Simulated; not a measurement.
**Geometry relaxation, with input and output: K8Ta8O23N (charge −1) (part 1 of 2)**

System: K8Ta8O23N (defect cell, 40 atoms in the cell, total charge −1).
Method: DFT, PBEsol, PAW, plane waves.

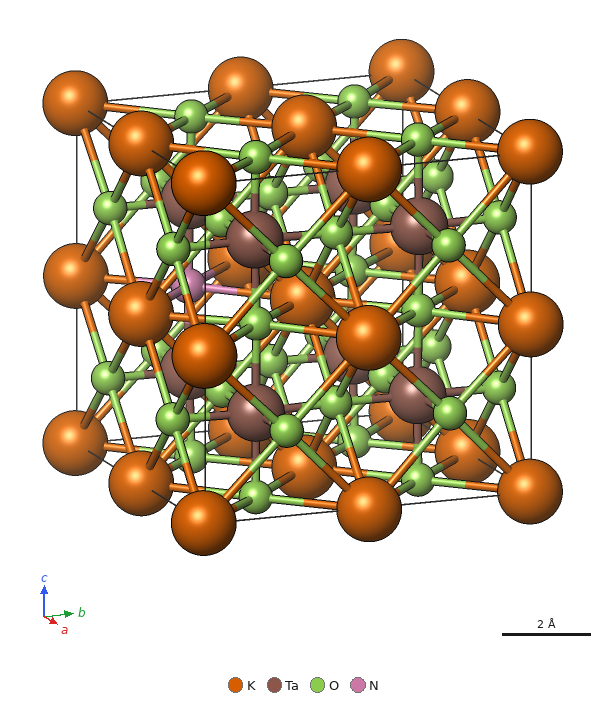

Figure 1. The input geometry (ball-and-stick view of the cell of the calculation, seen slightly off an axis).

**Input**
```yaml
crystal:
  lattice:
    - [7.970878, 0.000000, 0.000000]
    - [0.000000, 7.970878, 0.000000]
    - [0.000000, 0.000000, 7.970878]
  atoms:
    - { symbol: K, position: [0.999316, 0.996143, 0.002297] }
    - { symbol: K, position: [0.999119, 0.998280, 0.493745] }
    - { symbol: K, position: [0.003643, 0.501459, 0.996813] }
    - { symbol: K, position: [0.001531, 0.500910, 0.500828] }
    - { symbol: K, position: [0.495192, 0.003116, 0.999724] }
    - { symbol: K, position: [0.504226, 0.998912, 0.500639] }
    - { symbol: K, position: [0.498036, 0.501697, 0.001561] }
    - { symbol: K, position: [0.502546, 0.494830, 0.498489] }
    - { symbol: Ta, position: [0.247717, 0.246034, 0.250541] }
    - { symbol: Ta, position: [0.249240, 0.247600, 0.752449] }
    - { symbol: Ta, position: [0.246741, 0.748078, 0.248131] }
    - { symbol: Ta, position: [0.252664, 0.749970, 0.749561] }
    - { symbol: Ta, position: [0.750418, 0.253521, 0.244613] }
    - { symbol: Ta, position: [0.750520, 0.249693, 0.754645] }
    - { symbol: Ta, position: [0.751089, 0.748218, 0.250900] }
    - { symbol: Ta, position: [0.750720, 0.754211, 0.747357] }
    - { symbol: O, position: [0.249874, 0.253327, 0.998123] }
    - { symbol: O, position: [0.249078, 0.753639, 0.995780] }
    - { symbol: O, position: [0.244099, 0.747621, 0.497350] }
    - { symbol: O, position: [0.749004, 0.254210, 0.995946] }
    - { symbol: O, position: [0.750122, 0.255538, 0.507077] }
    - { symbol: O, position: [0.749701, 0.751271, 0.001566] }
    - { symbol: O, position: [0.746259, 0.753765, 0.498863] }
    - { symbol: O, position: [0.999249, 0.250330, 0.250654] }
    - { symbol: O, position: [0.996435, 0.249350, 0.749036] }
    - { symbol: O, position: [0.994969, 0.752497, 0.254348] }
    - { symbol: O, position: [0.996924, 0.747422, 0.749060] }
    - { symbol: O, position: [0.502260, 0.247764, 0.251662] }
    - { symbol: O, position: [0.499913, 0.246889, 0.752301] }
    - { symbol: O, position: [0.501323, 0.747529, 0.248408] }
    - { symbol: O, position: [0.500227, 0.753883, 0.750801] }
    - { symbol: O, position: [0.247237, 0.998856, 0.251315] }
    - { symbol: O, position: [0.253005, 0.003366, 0.752529] }
    - { symbol: O, position: [0.247348, 0.498246, 0.255271] }
    - { symbol: O, position: [0.247952, 0.498104, 0.749305] }
    - { symbol: O, position: [0.747138, 0.000332, 0.247638] }
    - { symbol: O, position: [0.755644, 0.999083, 0.751148] }
    - { symbol: O, position: [0.749887, 0.497037, 0.251968] }
    - { symbol: O, position: [0.748411, 0.499745, 0.751267] }
    - { symbol: N, position: [0.244879, 0.246121, 0.499838] }
  symmetry: { detect: false }
kpoints:
  mp_grid: { grid: [1, 1, 1], shift: [0.25, 0.25, 0.25] }
hamiltonian:
  xc: pbesol
total_charge: -1
scf:
  occupations: { method: fermi_dirac, width: 0.01 }
relax:
  f_tol: 0.03
  max_steps: 80
  escape_saddle: false
  adjacent_minimum: "off"
output:
  forces: true
  eigenvalues: true
  populations: true
  charged_corrections: { epsilon: 200 }
```

Run as:
```bash
dft run in.yaml --threads 8 --pin off --max-ram 17100MiB --runs-dir r --events-out ev --progress --plain
```

**The program's output**
```
Pseudopotentials: kind: paw
Functional definition: PBEsol
  exchange = pbesol_x
  correlation = pbesol_c
Crystal: 40 atoms, lattice volume = 506.429 Å³
Basis set: ecut = 420 eV, 9843 PW (Γ), exchange–correlation on 108×108×108 points (8 copies of the dense FFT grid, shifted against one another)
Bands: 200, of which v1, the nominal top of the filled ones, is band 160 counted from 1 (159 counted from 0)
Symmetry: 1 space group operations
k-points: 1
Non-local potential: K, projectors of the file, l = 0: 3, l = 1: 2, l = 2: 2
Non-local potential: Ta, projectors of the file, l = 0: 3, l = 1: 2, l = 2: 2, l = 3: 1
Non-local potential: O, projectors of the file, l = 0: 2, l = 1: 2, l = 2: 1
Non-local potential: N, projectors of the file, l = 0: 2, l = 1: 2, l = 2: 1
PAW form: soft (Blöchl's): semilocal exchange-correlation on the pseudo side does not see the compensation charge
PAW frozen core: K, regenerated for the run's functional, and the local potential with it (the file was generated under x = pbe(κ = 0.804, μ = 0.2195149727645171), c = pbe(β = 0.06672455060314922))
PAW frozen core: Ta, regenerated for the run's functional, and the local potential with it (the file was generated under x = pbe(κ = 0.804, μ = 0.2195149727645171), c = pbe(β = 0.06672455060314922))
PAW frozen core: O, regenerated for the run's functional, and the local potential with it (the file was generated under x = pbe(κ = 0.804, μ = 0.2195149727645171), c = pbe(β = 0.06672455060314922))
PAW frozen core: N, regenerated for the run's functional, and the local potential with it (the file was generated under x = pbe(κ = 0.804, μ = 0.2195149727645171), c = pbe(β = 0.06672455060314922))
PAW one-centre angular grid: K, 110 points (default); XC on 64 Gauss nodes
PAW one-centre angular grid: Ta, 590 points (default); XC on 64 Gauss nodes
PAW one-centre angular grid: O, 110 points (default); XC on 64 Gauss nodes
PAW one-centre angular grid: N, 110 points (default); XC on 64 Gauss nodes
Initial density: superposition of atomic densities (neutral atoms scaled as one to the charged cell's electrons: chi_scale 0, normalization atom), corrected by the library's trained network
Initial wavefunctions: pseudopotential atomic-orbital guess
Functional: x = pbesol(κ = 0.804, μ = 0.12345679012345678), c = pbesol(β = 0.046)
SCF iter   1: F=—  HF=-103894.163755 eV  |F-HF|=—  |Δ(HF+E_count)|=         —  Δρ=2.18e-2  dr2=2.19e0  ethr=1.77e-3  ⟨swp⟩=6.0  Hψ=832  notcnv=0
preconditioner: auto → Resta (q_TF=auto, 2.527 Å⁻¹)  ε∞=4.9  [insulator: Δε(μ)=1.990 eV  Ē_g=12.936 eV  σ=0.010 eV  W_gap=1.00  n_scr=146 (ndim 8)  ℏωp=25.6 eV  f_vac=0.014  D(μ)=0.00/eV (n_scr^D=0)  ε∞_Penn≈4.9]
SCF iter   2: F=—  HF=-103893.662968 eV  |F-HF|=—  |Δ(HF+E_count)|=   5.01e-1  Δρ=6.49e-3  dr2=1.95e-1  ethr=6.83e-4  ⟨swp⟩=2.0  Hψ=308  notcnv=0  defer=34
SCF iter   3: F=—  HF=-103893.619819 eV  |F-HF|=—  |Δ(HF+E_count)|=   4.31e-2  Δρ=2.54e-3  dr2=4.49e-2  ethr=6.10e-5  ⟨swp⟩=2.0  Hψ=281  notcnv=0  defer=34
SCF iter   4: F=—  HF=-103893.609469 eV  |F-HF|=—  |Δ(HF+E_count)|=   1.04e-2  Δρ=1.36e-3  dr2=9.82e-3  ethr=1.40e-5  ⟨swp⟩=2.0  Hψ=300  notcnv=0  defer=34
SCF iter   5: F=—  HF=-103893.612376 eV  |F-HF|=—  |Δ(HF+E_count)|=   2.91e-3  Δρ=3.92e-4  dr2=8.63e-4  ethr=3.07e-6  ⟨swp⟩=3.0  Hψ=334  notcnv=0  defer=34
SCF iter   6: F=—  HF=-103893.612419 eV  |F-HF|=—  |Δ(HF+E_count)|=   4.23e-5  Δρ=1.19e-4  dr2=8.53e-5  ethr=2.70e-7  ⟨swp⟩=2.0  Hψ=263  notcnv=0  defer=34
SCF iter   7: F=-103893.612422 eV  HF=-103893.612432 eV  |F-HF|=9.71e-6  |Δ(HF+E_count)|=   1.30e-5  Δρ=6.37e-5  dr2=2.13e-5  ethr=7.03e-9  ⟨swp⟩=12.0  Hψ=1117  notcnv=0
SCF 1 converged in 7 iterations: F = -103893.612422 eV  dr2 = 2.13e-5
  greatest PAW one-centre occupation: 1.000 electrons in one spin orbital (limit 2), on the Ta atom at site 14 (counted from 0), in its partial waves of l = 0
relax step   1: F+E_penalty+E_count = -103893.61242191 eV  Δ(F+E_penalty+E_count) = +0.000e0 eV  max|allowed force component| = 3.107e0 eV/Å  Δτ_max = 0.0000 Å  (7 SCF iters, dr2 threshold 2.25e-5 eV, accepted)
Initial density: handed on by an earlier stage of this run
Initial wavefunctions: those handed on with the density
iter 1 solved again at ethr=4.51e-4 eV; its pass at ethr=3.10e-3 eV (dr2=1.44e0 eV) is discarded
SCF iter   1: F=—  HF=-103894.383851 eV  |F-HF|=—  |Δ(HF+E_count)|=         —  Δρ=1.31e-2  dr2=1.44e0  ethr=4.51e-4  ⟨swp⟩=1.0  Hψ=682  notcnv=0  defer=34
preconditioner: auto → Resta (q_TF=auto, 2.527 Å⁻¹)  ε∞=4.8  [insulator: Δε(μ)=2.841 eV  Ē_g=13.090 eV  σ=0.010 eV  W_gap=1.00  n_scr=146 (ndim 8)  ℏωp=25.6 eV  f_vac=0.010  D(μ)=0.00/eV (n_scr^D=0)  ε∞_Penn≈4.8]
SCF iter   2: F=—  HF=-103894.075626 eV  |F-HF|=—  |Δ(HF+E_count)|=   3.08e-1  Δρ=5.59e-3  dr2=2.17e-1  ethr=4.51e-4  ⟨swp⟩=3.0  Hψ=270  notcnv=0  defer=34
SCF iter   3: F=—  HF=-103894.023850 eV  |F-HF|=—  |Δ(HF+E_count)|=   5.18e-2  Δρ=2.59e-3  dr2=5.84e-2  ethr=6.77e-5  ⟨swp⟩=2.0  Hψ=333  notcnv=0  defer=34
SCF iter   4: F=—  HF=-103894.014307 eV  |F-HF|=—  |Δ(HF+E_count)|=   9.54e-3  Δρ=9.34e-4  dr2=5.45e-3  ethr=1.82e-5  ⟨swp⟩=3.0  Hψ=276  notcnv=0  defer=34
SCF iter   5: F=—  HF=-103894.013420 eV  |F-HF|=—  |Δ(HF+E_count)|=   8.88e-4  Δρ=6.46e-4  dr2=1.92e-3  ethr=1.70e-6  ⟨swp⟩=2.0  Hψ=300  notcnv=0  defer=34
SCF iter   6: F=—  HF=-103894.013093 eV  |F-HF|=—  |Δ(HF+E_count)|=   3.27e-4  Δρ=1.79e-4  dr2=1.18e-4  ethr=5.99e-7  ⟨swp⟩=2.0  Hψ=264  notcnv=0  defer=34
SCF iter   7: F=-103894.013155 eV  HF=-103894.013155 eV  |F-HF|=1.05e-7  |Δ(HF+E_count)|=   6.21e-5  Δρ=4.26e-5  dr2=9.34e-6  ethr=3.13e-8  ⟨swp⟩=13.0  Hψ=1007  notcnv=0
SCF 2 converged in 7 iterations: F = -103894.013155 eV  dr2 = 9.34e-6
  greatest PAW one-centre occupation: 1.000 electrons in one spin orbital (limit 2), on the Ta atom at site 15 (counted from 0), in its partial waves of l = 0
relax step   2: F+E_penalty+E_count = -103894.01315491 eV  Δ(F+E_penalty+E_count) = -4.007e-1 eV  max|allowed force component| = 7.289e-1 eV/Å  Δτ_max = 0.1950 Å  (7 SCF iters, dr2 threshold 1.00e-4 eV, accepted)
iter 1 solved again at ethr=3.83e-4 eV; its pass at ethr=3.10e-3 eV (dr2=1.23e0 eV) is discarded
preconditioner: auto → Resta (q_TF=auto, 2.527 Å⁻¹)  ε∞=4.8  [insulator: Δε(μ)=1.868 eV  Ē_g=13.083 eV  σ=0.010 eV  W_gap=1.00  n_scr=146 (ndim 8)  ℏωp=25.6 eV  f_vac=0.009  D(μ)=0.00/eV (n_scr^D=0)  ε∞_Penn≈4.8]
relax step   3: F+E_penalty+E_count = -103894.29379110 eV  Δ(F+E_penalty+E_count) = -2.806e-1 eV  max|allowed force component| = 3.206e-1 eV/Å  Δτ_max = 0.1733 Å  (6 SCF iters, dr2 threshold 3.32e-5 eV, accepted)
preconditioner: auto → Resta (q_TF=auto, 2.527 Å⁻¹)  ε∞=4.8  [insulator: Δε(μ)=2.397 eV  Ē_g=13.074 eV  σ=0.010 eV  W_gap=1.00  n_scr=146 (ndim 8)  ℏωp=25.6 eV  f_vac=0.009  D(μ)=0.00/eV (n_scr^D=0)  ε∞_Penn≈4.8]
SCF iter   2: F=—  HF=-103894.313521 eV  |F-HF|=—  |Δ(HF+E_count)|=   2.16e-3  Δρ=1.52e-3  dr2=9.20e-3  ethr=9.12e-6  ⟨swp⟩=2.0  Hψ=320  notcnv=0  defer=34
SCF iter   3: F=—  HF=-103894.312618 eV  |F-HF|=—  |Δ(HF+E_count)|=   9.03e-4  Δρ=1.99e-4  dr2=2.25e-4  ethr=2.87e-6  ⟨swp⟩=2.0  Hψ=269  notcnv=0  defer=34
SCF iter   4: F=—  HF=-103894.317708 eV  |F-HF|=—  |Δ(HF+E_count)|=   5.09e-3  Δρ=5.68e-5  dr2=1.37e-5  ethr=7.04e-8  ⟨swp⟩=2.0  Hψ=296  notcnv=0  defer=34
iter 5 did not close the SCF: its close was put off for the readings that it lacked (scf_convergence_deferred on its scf_iter line)
SCF iter   5: F=-103894.317712 eV  HF=-103894.317712 eV  |F-HF|=2.91e-7  |Δ(HF+E_count)|=   4.56e-6  Δρ=1.96e-5  dr2=1.59e-6  ethr=4.28e-9  ⟨swp⟩=2.0  Hψ=286  notcnv=0  defer=34
SCF iter   6: F=-103894.317712 eV  HF=-103894.317712 eV  |F-HF|=3.50e-8  |Δ(HF+E_count)|=   3.15e-7  Δρ=3.50e-6  dr2=6.38e-8  ethr=4.98e-10  ⟨swp⟩=12.0  Hψ=833  notcnv=0
SCF 4 converged in 6 iterations: F = -103894.317712 eV  dr2 = 6.38e-8
relax step   4: F+E_penalty+E_count = -103894.31771247 eV  Δ(F+E_penalty+E_count) = -2.392e-2 eV  max|allowed force component| = 1.737e-2 eV/Å  Δτ_max = 0.0445 Å  (6 SCF iters, dr2 threshold 6.43e-6 eV, accepted)
iter 1 solved again at ethr=9.53e-11 eV; its pass at ethr=3.10e-3 eV (dr2=3.05e-7 eV) is discarded
SCF iter   1: F=—  HF=-103894.313756 eV  |F-HF|=—  |Δ(HF+E_count)|=         —  Δρ=1.28e-5  dr2=3.20e-7  ethr=9.53e-11  ⟨swp⟩=2.0  Hψ=618  notcnv=0
preconditioner: auto → Resta (q_TF=auto, 2.527 Å⁻¹)  ε∞=4.8  [insulator: Δε(μ)=2.366 eV  Ē_g=13.071 eV  σ=0.010 eV  W_gap=1.00  n_scr=146 (ndim 8)  ℏωp=25.6 eV  f_vac=0.010  D(μ)=0.00/eV (n_scr^D=0)  ε∞_Penn≈4.8]
SCF iter   2: F=—  HF=-103894.317712 eV  |F-HF|=—  |Δ(HF+E_count)|=   3.96e-3  Δρ=6.32e-6  dr2=1.18e-7  ethr=9.53e-11  ⟨swp⟩=3.0  Hψ=440  notcnv=0
iter 3 did not close the SCF: its close was put off for the readings that it lacked (scf_convergence_deferred on its scf_iter line)
SCF iter   3: F=-103894.317712 eV  HF=-103894.317712 eV  |F-HF|=1.56e-9  |Δ(HF+E_count)|=  9.31e-10  Δρ=3.82e-6  dr2=4.46e-8  ethr=3.69e-11  ⟨swp⟩=1.0  Hψ=166  notcnv=0
iter 4 did not close the SCF: its close was put off for the readings that it lacked (scf_convergence_deferred on its scf_iter line)
SCF iter   4: F=-103894.317712 eV  HF=-103894.317712 eV  |F-HF|=9.02e-10  |Δ(HF+E_count)|=   1.51e-8  Δρ=8.09e-7  dr2=2.51e-9  ethr=1.39e-11  ⟨swp⟩=2.0  Hψ=286  notcnv=0
iter 5 did not close the SCF: its close was put off for the readings that it lacked (scf_convergence_deferred on its scf_iter line)
SCF iter   5: F=-103894.317712 eV  HF=-103894.317712 eV  |F-HF|=5.68e-10  |Δ(HF+E_count)|=   1.25e-9  Δρ=1.10e-6  dr2=2.20e-9  ethr=1.00e-12  ⟨swp⟩=2.0  Hψ=263  notcnv=0
SCF iter   6: F=-103894.317712 eV  HF=-103894.317712 eV  |F-HF|=2.04e-10  |Δ(HF+E_count)|=  2.62e-10  Δρ=5.72e-7  dr2=6.13e-10  ethr=1.00e-12  ⟨swp⟩=1.0  Hψ=370  notcnv=0
SCF 5 converged in 6 iterations: F = -103894.317712 eV  dr2 = 6.13e-10
relax step   5: F+E_penalty+E_count = -103894.31771248 eV  Δ(F+E_penalty+E_count) = -1.525e-8 eV  max|allowed force component| = 1.739e-2 eV/Å  Δτ_max = 0.0000 Å  (6 SCF iters, accepted)
```

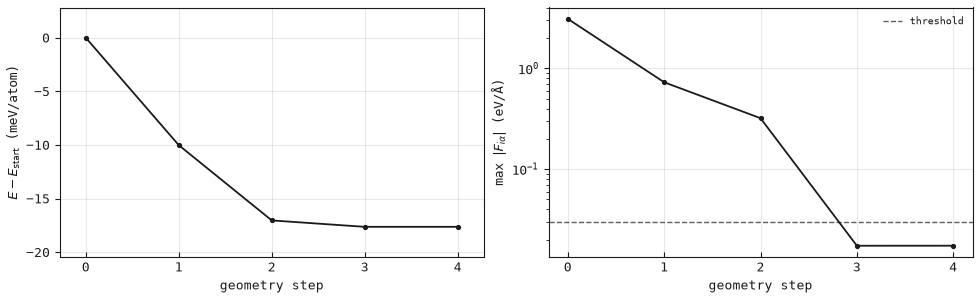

Figure 2. Progress of the relaxation, step by step (the first geometry is step 0 here and step 1 in the log).

A run of the PBEsol relaxation behind this (40 atoms in its input) took 3 s (wall time) on one NVIDIA GB200 GPU, with 8 threads of Arm Neoverse V2. The host was shared with other jobs. The program was a development build.
